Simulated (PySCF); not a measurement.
C7H14N2Si (SMILES [H]/N=C\C=C1\CNCC[SiH2]C1)

```yaml
atoms:
  - { symbol: N, position_ang: [3.4437, 0.7834, -1.8933] }
  - { symbol: C, position_ang: [2.5412, 0.7988, -1.0058] }
  - { symbol: C, position_ang: [1.7901, -0.3294, -0.5064] }
  - { symbol: C, position_ang: [0.8418, -0.2976, 0.4459] }
  - { symbol: C, position_ang: [0.0549, -1.5550, 0.7401] }
  - { symbol: N, position_ang: [-0.9535, -1.8644, -0.2600] }
  - { symbol: C, position_ang: [-2.0970, -0.9855, -0.3323] }
  - { symbol: C, position_ang: [-1.8507, 0.4089, -0.9452] }
  - { symbol: Si, position_ang: [-1.1021, 1.6963, 0.2390] }
  - { symbol: C, position_ang: [0.3966, 0.9217, 1.1615] }
  - { symbol: H, position_ang: [3.6440, -0.1467, -2.2651] }
  - { symbol: H, position_ang: [2.3076, 1.7779, -0.5978] }
  - { symbol: H, position_ang: [2.0289, -1.2839, -0.9674] }
  - { symbol: H, position_ang: [0.7312, -2.4155, 0.7814] }
  - { symbol: H, position_ang: [-0.4559, -1.4740, 1.7031] }
  - { symbol: H, position_ang: [-0.5208, -1.9466, -1.1750] }
  - { symbol: H, position_ang: [-2.8413, -1.5101, -0.9419] }
  - { symbol: H, position_ang: [-2.5079, -0.8882, 0.6766] }
  - { symbol: H, position_ang: [-1.2110, 0.2884, -1.8236] }
  - { symbol: H, position_ang: [-2.8032, 0.7906, -1.3160] }
  - { symbol: H, position_ang: [-0.6382, 2.8528, -0.5310] }
  - { symbol: H, position_ang: [-2.1037, 2.0864, 1.2392] }
  - { symbol: H, position_ang: [1.1965, 1.6541, 1.2394] }
  - { symbol: H, position_ang: [0.0969, 0.6574, 2.1755] }
```

Geometry: GFN2-xTB.

These are results of PySCF 2.14.0, PBE0/pcSseg-1, SCF density, gas phase, non-relativistic, not measurements.

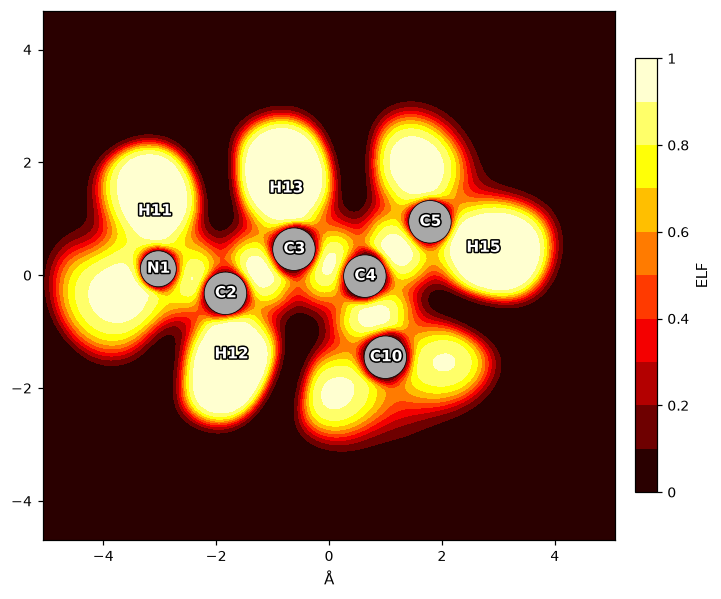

Figure 1. Electron localisation function on the plane of atoms N1, C2 and H12. Grey discs cover the atomic cores.

What do the fields say about this system?

The plane passes through N, C and H nuclei.
C–N (1.27 Å): the ELF peaks at about 0.90 between the atoms (a multiple bond).
C–C (1.34 Å): the ELF peaks at about 0.95 between the atoms: a short, multiple covalent bond.
N–H (1.02 Å): the ELF climbs to about 1 towards the hydrogen, as it does in any bond to H: an ordinary covalent bond to hydrogen.
C–C (1.44 Å): the ELF peaks at about 0.95 between the atoms (a covalent bond).
C–C (1.51 Å): the ELF peaks at about 0.95 between the atoms; localised, covalent bonding.
The ELF also peaks beside N1, away from the bonds: lone-pair regions.

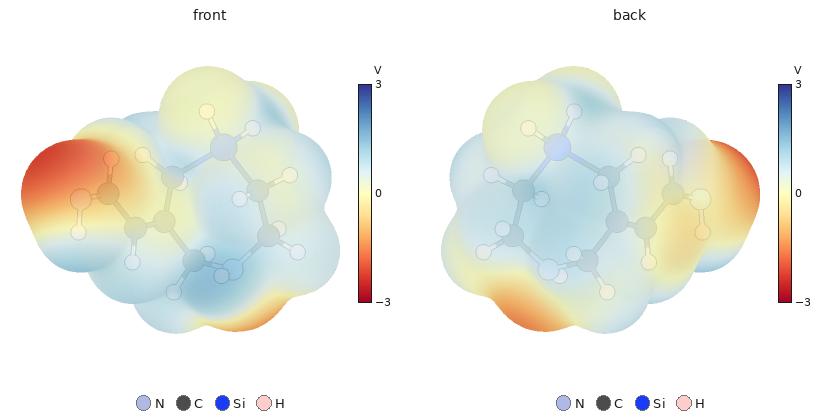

Figure 2. The electrostatic potential painted on the density surface at 0.002 e/bohr³, seen from the front and from behind; the colour scale runs from red (negative) to blue (positive).

Describe the electrostatic potential map.

The most negative region (about −2.2 V) lies over N1, the most positive (about +1.5 V) over H16. N1 is a likely acceptor of a hydrogen bond.

The PBE0/pcSseg-1 NMR shielding run behind this (24 atoms in its input) needed 2.2 min of wall time on one thread of Arm Neoverse N1, with a peak memory of 1.1 GiB. The host was shared with other jobs, which can slow a run.
